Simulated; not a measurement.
**AlH6OF: molecular dynamics (part 1 of 3)**

- system: AlH6OF
- method: RKS PBE-D4/def2-SVP

It belongs to a series of runs on one base structure; here: dynamics from the highest image of the converged band. Figures and captions count atoms from 1; the log counts them from 0 in places.

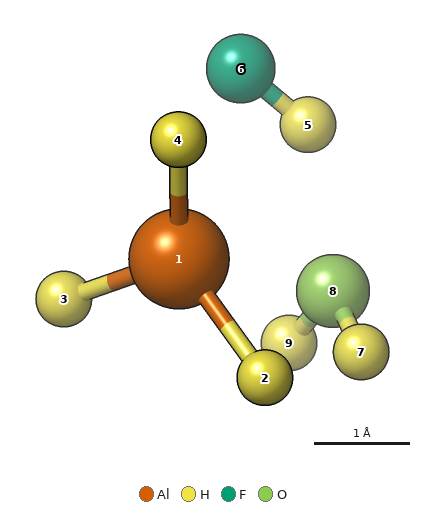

**Figure 1.** The structure as given in the input (ball-and-stick view, seen at a tilt; atoms are numbered from 1 in the order of the input). Sticks mark near contacts.

### Input
```yaml
crystal:
  periodic: [false, false, false]
  atoms:
    - { symbol: Al, position_ang: [-1.084773, 0.021198, 0.157207] }
    - { symbol: H, position_ang: [-1.004845, -1.553121, 0.649789] }
    - { symbol: H, position_ang: [-1.398085, 0.236919, -1.401753] }
    - { symbol: H, position_ang: [-1.553928, 0.995722, 1.331711] }
    - { symbol: H, position_ang: [1.312051, 1.158098, 0.169536] }
    - { symbol: F, position_ang: [0.742985, 1.912302, 0.128679] }
    - { symbol: H, position_ang: [0.759622, -1.397783, 0.267736] }
    - { symbol: O, position_ang: [1.102673, -0.577881, -0.174118] }
    - { symbol: H, position_ang: [1.124301, -0.795452, -1.128787] }
basis:
  gaussian: { orbitals: def2-SVP }
hamiltonian:
  xc: pbe
  dispersion: d4
md:
  timestep: 0.5
  n_steps: 200
  ensemble: nve
  temperature: 300.0
  initial_velocities: maxwell_boltzmann
  seed: 6272
```

Machine: 2 threads of Arm Neoverse V1, 24 GiB of memory available, shared host.

Launched with:
```bash
dft run input.yaml --threads 2 --pin off --max-ram 3072MiB --backend cpu --events-out ev --progress --plain --runs-dir out
```

### The program's output
```
Engine: dft, aarch64-unknown-linux-gnu
Functional definition: PBE
  parameter kappa = 0.804
  parameter beta = 0.06672455060314922
  exchange = pbe_x(kappa = kappa, mu = beta*pi^2/3)
  correlation = pbe_c(beta = beta)
832 factors; their error is unknown
mean field evaluation 1: about -11438.5299 eV, gradient 5.2e1 eV
mean field evaluation 2: about -11429.3405 eV, gradient 9.0e1 eV
mean field evaluation 4: about -11443.3507 eV, gradient 4.7e0 eV
mean field evaluation 8: about -11443.3859 eV, gradient 2.6e-2 eV
mean field evaluation 16: about -11443.3513 eV, gradient 2.3e-5 eV
mean field -11443.35125635 eV, -420.5354020887 hartree, gradient 2.3e-5 eV, S^2 0.000000; 0 other end points of the search recorded, 0 dependent functions left out
the calculation of the forces begins
reference -11443.35129355 eV, -420.5354034559 hartree; 18, 18 occupied and 58, 58 virtual orbitals, 832 factors
md step     0: t =     0.00 fs  T =   300.0 K  F+E_penalty+E_count = -11443.45837070 eV  E_kin = 0.271446 eV  conserved = -11443.18692471 eV  (24 SCF iters)
these checks for a lower state are left out or cut short: starts, cluster_reference, orbital_swaps, neighbouring_geometries, increment
832 factors; their error is unknown
mean field -11443.34120800 eV, -420.5350328188 hartree, gradient 1.1e-5 eV, S^2 0.000000; 0 other end points of the search recorded, 0 dependent functions left out
the calculation of the forces begins
reference -11443.34124518 eV, -420.5350341851 hartree; 18, 18 occupied and 58, 58 virtual orbitals, 832 factors
md step     1: t =     0.50 fs  T =   289.2 K  F+E_penalty+E_count = -11443.44832822 eV  E_kin = 0.261645 eV  conserved = -11443.18668339 eV  (27 SCF iters)
[... from here on the SCF iterations and repeated set-up lines of each step are left out, up to the last step ...]
md step     2: t =     1.00 fs  T =   261.4 K  F+E_penalty+E_count = -11443.42260722 eV  E_kin = 0.236504 eV  conserved = -11443.18610348 eV  (27 SCF iters)
md step     3: t =     1.50 fs  T =   226.4 K  F+E_penalty+E_count = -11443.39023022 eV  E_kin = 0.204808 eV  conserved = -11443.18542195 eV  (28 SCF iters)
md step     4: t =     2.00 fs  T =   195.5 K  F+E_penalty+E_count = -11443.36180064 eV  E_kin = 0.176876 eV  conserved = -11443.18492426 eV  (28 SCF iters)
md step     5: t =     2.50 fs  T =   177.1 K  F+E_penalty+E_count = -11443.34506135 eV  E_kin = 0.160243 eV  conserved = -11443.18481833 eV  (28 SCF iters)
md step     6: t =     3.00 fs  T =   173.1 K  F+E_penalty+E_count = -11443.34170752 eV  E_kin = 0.156590 eV  conserved = -11443.18511726 eV  (28 SCF iters)
md step     7: t =     3.50 fs  T =   178.5 K  F+E_penalty+E_count = -11443.34715671 eV  E_kin = 0.161513 eV  conserved = -11443.18564328 eV  (28 SCF iters)
md step     8: t =     4.00 fs  T =   184.7 K  F+E_penalty+E_count = -11443.35324150 eV  E_kin = 0.167096 eV  conserved = -11443.18614544 eV  (26 SCF iters)
md step     9: t =     4.50 fs  T =   183.1 K  F+E_penalty+E_count = -11443.35211532 eV  E_kin = 0.165699 eV  conserved = -11443.18641681 eV  (27 SCF iters)
md step    10: t =     5.00 fs  T =   169.4 K  F+E_penalty+E_count = -11443.33958104 eV  E_kin = 0.153241 eV  conserved = -11443.18633991 eV  (28 SCF iters)
md step    11: t =     5.50 fs  T =   144.9 K  F+E_penalty+E_count = -11443.31697933 eV  E_kin = 0.131069 eV  conserved = -11443.18591040 eV  (27 SCF iters)
md step    12: t =     6.00 fs  T =   117.0 K  F+E_penalty+E_count = -11443.29116306 eV  E_kin = 0.105882 eV  conserved = -11443.18528094 eV  (28 SCF iters)
md step    13: t =     6.50 fs  T =    96.4 K  F+E_penalty+E_count = -11443.27196281 eV  E_kin = 0.087203 eV  conserved = -11443.18476002 eV  (28 SCF iters)
md step    14: t =     7.00 fs  T =    91.4 K  F+E_penalty+E_count = -11443.26739056 eV  E_kin = 0.082733 eV  conserved = -11443.18465706 eV  (28 SCF iters)
md step    15: t =     7.50 fs  T =   103.8 K  F+E_penalty+E_count = -11443.27900513 eV  E_kin = 0.093960 eV  conserved = -11443.18504518 eV  (28 SCF iters)
md step    16: t =     8.00 fs  T =   127.2 K  F+E_penalty+E_count = -11443.30082369 eV  E_kin = 0.115123 eV  conserved = -11443.18570071 eV  (28 SCF iters)
md step    17: t =     8.50 fs  T =   150.7 K  F+E_penalty+E_count = -11443.32263542 eV  E_kin = 0.136343 eV  conserved = -11443.18629217 eV  (25 SCF iters)
md step    18: t =     9.00 fs  T =   164.1 K  F+E_penalty+E_count = -11443.33505556 eV  E_kin = 0.148462 eV  conserved = -11443.18659406 eV  (28 SCF iters)
md step    19: t =     9.50 fs  T =   162.0 K  F+E_penalty+E_count = -11443.33316311 eV  E_kin = 0.146623 eV  conserved = -11443.18654000 eV  (28 SCF iters)
md step    20: t =    10.00 fs  T =   145.4 K  F+E_penalty+E_count = -11443.31771683 eV  E_kin = 0.131545 eV  conserved = -11443.18617194 eV  (28 SCF iters)
md step    21: t =    10.50 fs  T =   120.4 K  F+E_penalty+E_count = -11443.29452254 eV  E_kin = 0.108912 eV  conserved = -11443.18561099 eV  (27 SCF iters)
md step    22: t =    11.00 fs  T =    96.5 K  F+E_penalty+E_count = -11443.27241299 eV  E_kin = 0.087351 eV  conserved = -11443.18506236 eV  (27 SCF iters)
md step    23: t =    11.50 fs  T =    83.1 K  F+E_penalty+E_count = -11443.25993636 eV  E_kin = 0.075163 eV  conserved = -11443.18477367 eV  (27 SCF iters)
md step    24: t =    12.00 fs  T =    84.7 K  F+E_penalty+E_count = -11443.26153743 eV  E_kin = 0.076632 eV  conserved = -11443.18490547 eV  (28 SCF iters)
md step    25: t =    12.50 fs  T =    99.2 K  F+E_penalty+E_count = -11443.27517266 eV  E_kin = 0.089765 eV  conserved = -11443.18540782 eV  (28 SCF iters)
md step    26: t =    13.00 fs  T =   118.4 K  F+E_penalty+E_count = -11443.29312239 eV  E_kin = 0.107092 eV  conserved = -11443.18603047 eV  (27 SCF iters)
md step    27: t =    13.50 fs  T =   131.9 K  F+E_penalty+E_count = -11443.30583800 eV  E_kin = 0.119379 eV  conserved = -11443.18645910 eV  (27 SCF iters)
md step    28: t =    14.00 fs  T =   133.0 K  F+E_penalty+E_count = -11443.30680826 eV  E_kin = 0.120343 eV  conserved = -11443.18646488 eV  (27 SCF iters)
md step    29: t =    14.50 fs  T =   121.7 K  F+E_penalty+E_count = -11443.29609872 eV  E_kin = 0.110088 eV  conserved = -11443.18601109 eV  (27 SCF iters)
md step    30: t =    15.00 fs  T =   105.6 K  F+E_penalty+E_count = -11443.28083020 eV  E_kin = 0.095520 eV  conserved = -11443.18530996 eV  (28 SCF iters)
md step    31: t =    15.50 fs  T =    96.2 K  F+E_penalty+E_count = -11443.27181241 eV  E_kin = 0.087057 eV  conserved = -11443.18475575 eV  (28 SCF iters)
md step    32: t =    16.00 fs  T =   102.6 K  F+E_penalty+E_count = -11443.27753558 eV  E_kin = 0.092858 eV  conserved = -11443.18467757 eV  (28 SCF iters)
md step    33: t =    16.50 fs  T =   126.2 K  F+E_penalty+E_count = -11443.29924248 eV  E_kin = 0.114156 eV  conserved = -11443.18508640 eV  (28 SCF iters)
md step    34: t =    17.00 fs  T =   160.2 K  F+E_penalty+E_count = -11443.33069097 eV  E_kin = 0.144992 eV  conserved = -11443.18569860 eV  (28 SCF iters)
md step    35: t =    17.50 fs  T =   194.6 K  F+E_penalty+E_count = -11443.36230506 eV  E_kin = 0.176106 eV  conserved = -11443.18619928 eV  (27 SCF iters)
md step    36: t =    18.00 fs  T =   220.5 K  F+E_penalty+E_count = -11443.38599594 eV  E_kin = 0.199558 eV  conserved = -11443.18643811 eV  (25 SCF iters)
md step    37: t =    18.50 fs  T =   233.5 K  F+E_penalty+E_count = -11443.39770620 eV  E_kin = 0.211289 eV  conserved = -11443.18641692 eV  (27 SCF iters)
md step    38: t =    19.00 fs  T =   233.7 K  F+E_penalty+E_count = -11443.39761562 eV  E_kin = 0.211425 eV  conserved = -11443.18619022 eV  (26 SCF iters)
md step    39: t =    19.50 fs  T =   224.9 K  F+E_penalty+E_count = -11443.38933789 eV  E_kin = 0.203518 eV  conserved = -11443.18581960 eV  (27 SCF iters)
md step    40: t =    20.00 fs  T =   213.8 K  F+E_penalty+E_count = -11443.37881622 eV  E_kin = 0.193412 eV  conserved = -11443.18540391 eV  (28 SCF iters)
md step    41: t =    20.50 fs  T =   207.2 K  F+E_penalty+E_count = -11443.37259850 eV  E_kin = 0.187488 eV  conserved = -11443.18511069 eV  (28 SCF iters)
md step    42: t =    21.00 fs  T =   210.0 K  F+E_penalty+E_count = -11443.37516855 eV  E_kin = 0.190044 eV  conserved = -11443.18512449 eV  (28 SCF iters)
md step    43: t =    21.50 fs  T =   221.8 K  F+E_penalty+E_count = -11443.38621227 eV  E_kin = 0.200706 eV  conserved = -11443.18550650 eV  (27 SCF iters)
md step    44: t =    22.00 fs  T =   236.2 K  F+E_penalty+E_count = -11443.39984933 eV  E_kin = 0.213757 eV  conserved = -11443.18609224 eV  (27 SCF iters)
md step    45: t =    22.50 fs  T =   243.9 K  F+E_penalty+E_count = -11443.40722811 eV  E_kin = 0.220676 eV  conserved = -11443.18655192 eV  (26 SCF iters)
md step    46: t =    23.00 fs  T =   237.6 K  F+E_penalty+E_count = -11443.40153070 eV  E_kin = 0.214942 eV  conserved = -11443.18658842 eV  (26 SCF iters)
md step    47: t =    23.50 fs  T =   216.9 K  F+E_penalty+E_count = -11443.38240853 eV  E_kin = 0.196266 eV  conserved = -11443.18614243 eV  (27 SCF iters)
md step    48: t =    24.00 fs  T =   189.3 K  F+E_penalty+E_count = -11443.35677340 eV  E_kin = 0.171305 eV  conserved = -11443.18546874 eV  (28 SCF iters)
md step    49: t =    24.50 fs  T =   165.7 K  F+E_penalty+E_count = -11443.33488928 eV  E_kin = 0.149901 eV  conserved = -11443.18498784 eV  (28 SCF iters)
md step    50: t =    25.00 fs  T =   153.8 K  F+E_penalty+E_count = -11443.32410014 eV  E_kin = 0.139136 eV  conserved = -11443.18496453 eV  (28 SCF iters)
md step    51: t =    25.50 fs  T =   154.2 K  F+E_penalty+E_count = -11443.32485451 eV  E_kin = 0.139540 eV  conserved = -11443.18531487 eV  (29 SCF iters)
md step    52: t =    26.00 fs  T =   161.4 K  F+E_penalty+E_count = -11443.33181517 eV  E_kin = 0.146073 eV  conserved = -11443.18574233 eV  (28 SCF iters)
md step    53: t =    26.50 fs  T =   168.2 K  F+E_penalty+E_count = -11443.33819798 eV  E_kin = 0.152182 eV  conserved = -11443.18601606 eV  (28 SCF iters)
md step    54: t =    27.00 fs  T =   169.4 K  F+E_penalty+E_count = -11443.33937587 eV  E_kin = 0.153288 eV  conserved = -11443.18608780 eV  (28 SCF iters)
md step    55: t =    27.50 fs  T =   163.4 K  F+E_penalty+E_count = -11443.33387705 eV  E_kin = 0.147859 eV  conserved = -11443.18601758 eV  (24 SCF iters)
md step    56: t =    28.00 fs  T =   151.2 K  F+E_penalty+E_count = -11443.32266876 eV  E_kin = 0.136806 eV  conserved = -11443.18586234 eV  (28 SCF iters)
md step    57: t =    28.50 fs  T =   135.6 K  F+E_penalty+E_count = -11443.30830707 eV  E_kin = 0.122669 eV  conserved = -11443.18563776 eV  (27 SCF iters)
md step    58: t =    29.00 fs  T =   120.7 K  F+E_penalty+E_count = -11443.29455080 eV  E_kin = 0.109187 eV  conserved = -11443.18536404 eV  (28 SCF iters)
md step    59: t =    29.50 fs  T =   111.3 K  F+E_penalty+E_count = -11443.28584664 eV  E_kin = 0.100713 eV  conserved = -11443.18513332 eV  (27 SCF iters)
md step    60: t =    30.00 fs  T =   111.3 K  F+E_penalty+E_count = -11443.28578372 eV  E_kin = 0.100673 eV  conserved = -11443.18511079 eV  (28 SCF iters)
md step    61: t =    30.50 fs  T =   120.7 K  F+E_penalty+E_count = -11443.29462938 eV  E_kin = 0.109216 eV  conserved = -11443.18541295 eV  (28 SCF iters)
md step    62: t =    31.00 fs  T =   134.6 K  F+E_penalty+E_count = -11443.30775600 eV  E_kin = 0.121807 eV  conserved = -11443.18594884 eV  (27 SCF iters)
md step    63: t =    31.50 fs  T =   144.5 K  F+E_penalty+E_count = -11443.31717300 eV  E_kin = 0.130767 eV  conserved = -11443.18640606 eV  (27 SCF iters)
md step    64: t =    32.00 fs  T =   143.4 K  F+E_penalty+E_count = -11443.31622354 eV  E_kin = 0.129766 eV  conserved = -11443.18645729 eV  (27 SCF iters)
md step    65: t =    32.50 fs  T =   130.8 K  F+E_penalty+E_count = -11443.30436109 eV  E_kin = 0.118321 eV  conserved = -11443.18603974 eV  (27 SCF iters)
md step    66: t =    33.00 fs  T =   113.3 K  F+E_penalty+E_count = -11443.28795263 eV  E_kin = 0.102501 eV  conserved = -11443.18545115 eV  (27 SCF iters)
md step    67: t =    33.50 fs  T =   100.3 K  F+E_penalty+E_count = -11443.27583686 eV  E_kin = 0.090721 eV  conserved = -11443.18511608 eV  (27 SCF iters)
md step    68: t =    34.00 fs  T =    97.1 K  F+E_penalty+E_count = -11443.27309748 eV  E_kin = 0.087888 eV  conserved = -11443.18520991 eV  (27 SCF iters)
md step    69: t =    34.50 fs  T =   102.6 K  F+E_penalty+E_count = -11443.27841318 eV  E_kin = 0.092866 eV  conserved = -11443.18554676 eV  (28 SCF iters)
md step    70: t =    35.00 fs  T =   111.4 K  F+E_penalty+E_count = -11443.28663473 eV  E_kin = 0.100807 eV  conserved = -11443.18582728 eV  (28 SCF iters)
md step    71: t =    35.50 fs  T =   118.6 K  F+E_penalty+E_count = -11443.29319423 eV  E_kin = 0.107286 eV  conserved = -11443.18590774 eV  (28 SCF iters)
md step    72: t =    36.00 fs  T =   122.2 K  F+E_penalty+E_count = -11443.29644231 eV  E_kin = 0.110609 eV  conserved = -11443.18583336 eV  (28 SCF iters)
md step    73: t =    36.50 fs  T =   123.2 K  F+E_penalty+E_count = -11443.29720288 eV  E_kin = 0.111488 eV  conserved = -11443.18571517 eV  (25 SCF iters)
md step    74: t =    37.00 fs  T =   123.3 K  F+E_penalty+E_count = -11443.29720673 eV  E_kin = 0.111585 eV  conserved = -11443.18562124 eV  (27 SCF iters)
md step    75: t =    37.50 fs  T =   124.3 K  F+E_penalty+E_count = -11443.29803395 eV  E_kin = 0.112485 eV  conserved = -11443.18554902 eV  (28 SCF iters)
md step    76: t =    38.00 fs  T =   127.7 K  F+E_penalty+E_count = -11443.30103813 eV  E_kin = 0.115571 eV  conserved = -11443.18546752 eV  (28 SCF iters)
md step    77: t =    38.50 fs  T =   135.2 K  F+E_penalty+E_count = -11443.30767898 eV  E_kin = 0.122294 eV  conserved = -11443.18538457 eV  (28 SCF iters)
md step    78: t =    39.00 fs  T =   148.0 K  F+E_penalty+E_count = -11443.31929030 eV  E_kin = 0.133906 eV  conserved = -11443.18538465 eV  (28 SCF iters)
md step    79: t =    39.50 fs  T =   166.1 K  F+E_penalty+E_count = -11443.33582194 eV  E_kin = 0.150254 eV  conserved = -11443.18556796 eV  (27 SCF iters)
md step    80: t =    40.00 fs  T =   186.3 K  F+E_penalty+E_count = -11443.35449571 eV  E_kin = 0.168584 eV  conserved = -11443.18591141 eV  (27 SCF iters)
md step    81: t =    40.50 fs  T =   203.5 K  F+E_penalty+E_count = -11443.37031886 eV  E_kin = 0.184114 eV  conserved = -11443.18620505 eV  (26 SCF iters)
md step    82: t =    41.00 fs  T =   213.3 K  F+E_penalty+E_count = -11443.37919501 eV  E_kin = 0.192987 eV  conserved = -11443.18620803 eV  (27 SCF iters)
md step    83: t =    41.50 fs  T =   215.9 K  F+E_penalty+E_count = -11443.38130223 eV  E_kin = 0.195389 eV  conserved = -11443.18591350 eV  (27 SCF iters)
md step    84: t =    42.00 fs  T =   216.0 K  F+E_penalty+E_count = -11443.38104376 eV  E_kin = 0.195441 eV  conserved = -11443.18560259 eV  (27 SCF iters)
md step    85: t =    42.50 fs  T =   218.2 K  F+E_penalty+E_count = -11443.38296256 eV  E_kin = 0.197403 eV  conserved = -11443.18556004 eV  (28 SCF iters)
md step    86: t =    43.00 fs  T =   223.1 K  F+E_penalty+E_count = -11443.38765520 eV  E_kin = 0.201878 eV  conserved = -11443.18577674 eV  (28 SCF iters)
md step    87: t =    43.50 fs  T =   227.5 K  F+E_penalty+E_count = -11443.39182850 eV  E_kin = 0.205822 eV  conserved = -11443.18600639 eV  (26 SCF iters)
md step    88: t =    44.00 fs  T =   227.4 K  F+E_penalty+E_count = -11443.39180981 eV  E_kin = 0.205760 eV  conserved = -11443.18605018 eV  (27 SCF iters)
md step    89: t =    44.50 fs  T =   221.8 K  F+E_penalty+E_count = -11443.38655444 eV  E_kin = 0.200647 eV  conserved = -11443.18590707 eV  (27 SCF iters)
```

Run time: the PBE-D4/def2-SVP dynamics run behind this (9 atoms in its input) needed 3.4 min (wall time) on 2 threads of Arm Neoverse V1. The machine was shared, so the time is rough. The program was a development build.
